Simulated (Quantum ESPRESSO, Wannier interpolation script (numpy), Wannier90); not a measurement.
# 1T MoClI monolayer: anomalous Hall and Nernst conductivities from Wannier functions, part 3 of 3

Wanted: a Wannier model of 1T MoClI monolayer with spin–orbit coupling, checked against the run, and its Hall response.

Quantum ESPRESSO and Wannier90; PBE with U = 1 eV on Mo, plane waves, spinors with spin–orbit coupling; Wannier interpolation.

So far. Step 3 (Relaxation): Over 13 geometries the lattice constant goes from 3.765 to 3.811 Å and the thickness between the outer atoms from 3.11 to 3.05 Å; the total force ends at 0.0085 eV/Å. Step 4 (Self-consistent run): The run ends ferromagnetic, in the typed pattern.

### Step 10. Interpolation on dense meshes

Level of this step: Wannier interpolation of PBE+U plane-wave DFT on spinors with spin-orbit coupling, PseudoDojo norm-conserving fully relativistic potentials; rigid bands, intrinsic parts; majority spin along the axis (Wannier interpolation script (numpy)).

Now the model is summed over the zone. Several meshes show the convergence; the finer ones use the symmetry of the state to skip equivalent points.

A script takes Wannier90's subspace and gauge as they are, with no iterations of its own, and reads the exact spin matrices. Pairs of states closer than 0.02 eV are damped in the spin and orbital sums (the key broadening serves the optics alone). Meshes are rounded to multiples of the Wannier mesh, and the results are averaged over the point group, which imposes its zeros and equalities. The cell holds 16.1 Å along the normal, vacuum included. Logs give S/cm of that cell; tables and results give the sheet's conductance, and components with a current or field along the normal have no meaning. The axis is that of the majority spin, which the programs print as a positive magnetization.

berry.in

```
seed = w
model = wannier90
reduce_mesh = true
fermi_energy = 1.26105
temperature = 300
threads = 4
electrons = 20
moments = 0.000 -0.000 1.512  0.000 -0.000 0.023  0.000 -0.000 -0.000
meshes = 48 48 1  104 104 1  160 160 1
outer_window = -16.23 18.13
frozen_window = -16.23 3.43
broadening = 0.05
plane = -0.5 -0.5 -0.0  1 0 0  0 1 0
plane_points = 61
node_window = 0.2
node_mesh = 14
filled_bands = 20
```

Launch:

```bash
> python berry.py berry.in
```

The program printed:

```text
Wannier interpolation of Berry-phase quantities

 bands 94, functions 28, k-points 16 (4 4 1), neighbours 8
 states in the outer window: 80 to 93; frozen: 25 to 27
 subspace: Omega_I = 33.7591 A^2 [...]; least singular value of the projections 1.77e-01; [...]; share on the trial orbitals 0.9252
 total spread 45.3539 A^2
   n      centre (A)                     spread (A^2)
   1    0.0000    0.0000    7.2276     3.3771
   2    0.0000    0.0000    6.9835     2.4151
   3    0.0000    0.0000    8.1710     1.3385
   4    0.0000    0.0000    8.1839     1.5940
   5    0.0000    0.0090    8.1344     1.4895
   6    0.0000    0.0160    8.1198     1.6123
[...]
sums are averaged over 6 operations of the point group (3 with time reversal)
 Fermi level of the model for 20 electrons at 300 K: 1.2712 eV (+10 meV from the typed one)
 model ready after 1 s

 anomalous Hall conductivity at the Fermi level (S/cm)
   mesh            T = 0: yz          zx          xy    |  T: yz          zx          xy       seconds   points summed
   48   48    1          0.0         0.0       -67.7  |         0.0         0.0       -71.0       1.0      2304
  104  104    1          0.0         0.0       -67.5  |         0.0         0.0       -71.0       0.9      2016
  160  160    1          0.0         0.0       -63.5  |         0.0         0.0       -71.1       1.9      4592
 mesh 48 48 1: spin Hall z:xy x:yz y:zx     -35.8      -1.8      -2.5; orbital     -27.1     -55.0      27.7; Nernst   0.000   0.000  -0.199
 mesh 104 104 1: spin Hall z:xy x:yz y:zx     -35.8      -1.8      -2.5; orbital     -27.2     -55.0      27.5; Nernst   0.000   0.000  -0.205
 mesh 160 160 1: spin Hall z:xy x:yz y:zx     -35.9      -1.8      -2.5; orbital     -27.1     -55.0      27.7; Nernst   0.000   0.000  -0.202
 largest part removed by the averaging on the shifted mesh 48 48 1 (noise of model and mesh): ahc 0, shc 0, ohc 1

 at the Fermi level, T = 300 K: states below 20.000, density of states 0.906 /eV a cell
 anomalous Nernst conductivity yz zx xy (A/(m K)):     0.000     0.000    -0.202
 plasma energies xx yy zz (eV):    1.481    1.481    0.000
 spin moment of the model (muB):    0.000    0.000    1.997
 orbital moment about the atoms (muB):   0.0000   0.0000   0.0624
 spin Hall conductivity ((hbar/e) S/cm); rows current, columns field
   x        -0.9        0.0        0.0
             0.0        0.9       -1.8
             0.0        2.5        0.0
   y         0.0        0.9        1.8
             0.9        0.0        0.0
            -2.5        0.0        0.0
   z         0.0      -35.9        0.0
            35.9        0.0        0.0
             0.0        0.0        0.0
 orbital (atom-centred) Hall conductivity ((hbar/e) S/cm); rows current, columns field
   x        70.4        0.0        0.0
             0.0      -70.4      -55.0
             0.0      -27.7        0.0
   y         0.0      -70.4       55.0
           -70.4        0.0        0.0
            27.7        0.0        0.0
   z         0.0      -27.1        0.0
            27.1        0.0        0.0
             0.0        0.0        0.0
 Berry curvature dipole D_ab:   0.0000   0.0001   0.0000  -0.0001   0.0000   0.0000   0.0000   0.0000   0.0000

[...]
curvature map on 61 x 61 points: largest |Omega| x y z (A^2)        1.4        1.6      101.4

 touching points of neighbouring bands within 0.2 eV: 0 found (0 s; the search isn't exhaustive)
    k (fractional)              lower band  E-EF (eV)  Chern number

 hybrid Wannier centres of the lowest 20 bands of the model
   normal  place   least direct gap (eV)   Chern number
   b3      0.0          0.028                 -1

 done after 7 s
```

Elapsed: 7.9 s, on 4 threads of Arm Neoverse V1, shared host; peak memory 0.15 GiB; 20 s of CPU time.

The model follows the run's bands within 1.5 eV of the Fermi energy to 21 meV r.m.s. and 84 meV at worst, inside the 50 and 400 meV that were set as limits.

On the meshes from coarse to fine the Hall conductance at 300 K reads -0.296, -0.296 and -0.296 e²/h. The last step changes it by under 1 %, so at the Fermi energy the sum has settled for this model.

On the meshes from coarse to fine the spin Hall component z:xy at 300 K reads -0.149, -0.149 and -0.149 (hbar/e) e²/h. The last step changes it by under 1 %, so at the Fermi energy the sum has settled for this model.

The hybrid Wannier centre by k along the second vector; 7 of 20 lines; values in fraction of the first vector:

```tsv
k along the second vector	1	2	3	4	5	6	7
0.0	0.001	0.003	0.024	0.283	0.302	0.309	0.316
0.2	0	0.006	0.288	0.306	0.311	0.318	0.333
0.4	0	0.003	0.296	0.301	0.306	0.31	0.333
0.6	1.0e-3	0.003	0.295	0.3	0.306	0.308	0.333
0.8	0.001	0.289	0.301	0.309	0.315	0.332	0.333
1.0	0.001	0.003	0.024	0.283	0.302	0.309	0.316
```

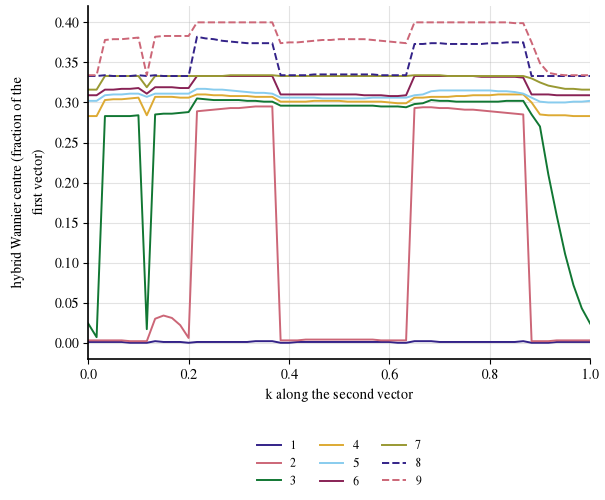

Hybrid Wannier centre, plotted against k along the second vector.

The lowest 20 bands of the model come within 28 meV of the next, too close against the model's miss for its index to be trusted.

T = 300 K, mesh [160, 160, 1]. Table of anomalous Hall conductivity, xy by shift of the Fermi energy, zero at the neutral filling:

```tsv
shift of the Fermi energy (eV)	anomalous Hall conductivity, xy (e²/h)
-1.4	0.435
-1.2	0.225
-1.0	0.039
-0.8	-0.002
-0.6	-0.0100
-0.4	-0.129
-0.2	-0.207
0.0	-0.296
0.2	-0.341
0.4	-0.543
0.6	-1.03
0.8	0.014
1.0	-1.52
1.2	-0.214
1.4	0.315
```

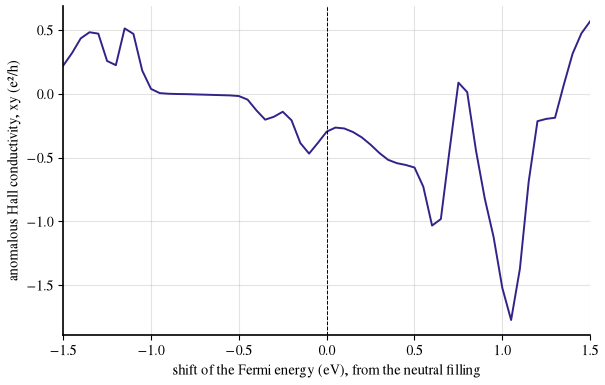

Anomalous Hall conductivity, xy, plotted against shift of the Fermi energy.

T = 300 K, mesh [160, 160, 1]. The spin Hall conductivity, z:xy by shift of the Fermi energy, zero at the neutral filling:

```tsv
shift of the Fermi energy (eV)	spin Hall conductivity, z:xy ((hbar/e) e²/h)
-1.4	-0.222
-1.2	-0.139
-1.0	-0.022
-0.8	-0.005
-0.6	-0.0120
-0.4	-0.07
-0.2	-0.11
0.0	-0.149
0.2	-0.177
0.4	-0.284
0.6	-0.527
0.8	-0.557
1.0	0.287
1.2	0.0370
1.4	-0.0270
```

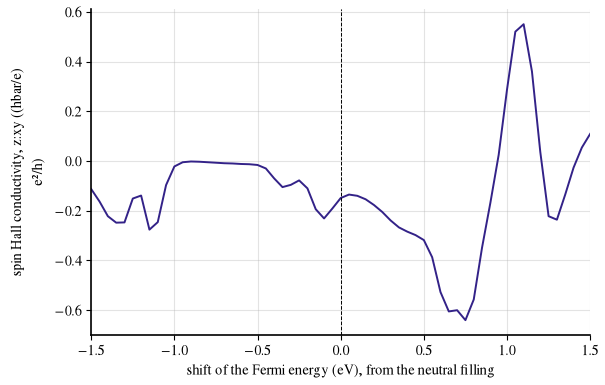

Spin Hall conductivity, z:xy, plotted against shift of the Fermi energy.

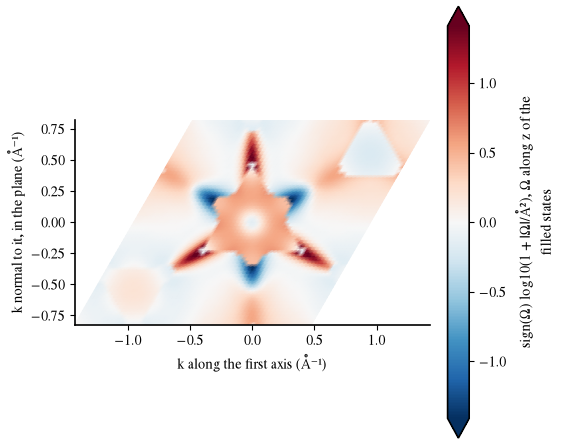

Sign(Ω) log10(1 + |Ω|/Å²), Ω along z of the filled states over k along [1.0, 0.0, 0.0] and k along [0.0, 1.0, 0.0].

### Step 11. By hand

The log gives -71.1 S/cm for a cell 16.13 Å high. A sheet's conductance is that value times the height: -71.1 S/cm × 16.13×10⁻⁸ cm = -1.147×10⁻⁵ S. One quantum is e²/h = 3.874×10⁻⁵ S, so the sheet carries -0.296 e²/h, whatever the vacuum.

### Step 12. Summary of results

| Property | Result |
| --- | --- |
| state | ferromagnetic |
| anomalous Hall conductivity at 300 K, σ_xy | -0.296 e²/h |
| anomalous Nernst conductivity at 300 K | -0.33 nA/K, in doubt |
| spin Hall conductivity z:xy (spin:current,field) at 300 K | -0.149 (hbar/e) e²/h |
| Wannier functions | 28, miss along the path 21 meV r.m.s. near the Fermi energy |

What this shows: At 300 K the intrinsic Hall conductivity of the sheet is -0.296 e²/h. The spin Hall conductivity z:xy is -0.149 (hbar/e) e²/h. Within ±1.0 eV this spin Hall component is largest in size, about -0.64, with the Fermi energy shifted by 0.75 eV, and it changes sign in that range; away from zero shift the mesh wasn't checked. In doubt: the Nernst value (not checked against a second model). A shift of the Fermi energy by ±0.1 eV moves the largest component between -0.468 and -0.264 e²/h, so doping, disorder or another functional can change it much. The curvature on the map reaches about 101 Å². In the results only the spin Hall component with the spin along the moments is given; where spin–orbit splittings are small, it also hangs on the damping of close pairs (0.02 eV here). Only the intrinsic part is computed; wherever there are carriers, scattering adds side-jump and skew parts of either sign. The typed magnetic state was kept; it was not shown to be the lowest, and a real sample may order otherwise.

[Logs and program files are shortened in this print: banners, set-up blocks, solver, clock and traceback lines can be left out without a mark of their own.]

[Logs are printed without paths, hosts, clocks, repeated set-up lines and the standing remarks that a program may print on its own settings, such as how far it seeks lower states.]

[Hosts, paths, dates, database ids (printed as entryN), source tags and the programs' standing remarks are cut or masked in the printed files.]

[Where a cell is said to come from a database of computed structures, the database is the Materials Project.]

[Lattice constants of own cells that a recipe calls measured were typed without a cited source.]

[This study's Quantum ESPRESSO runs used version 7.5.]
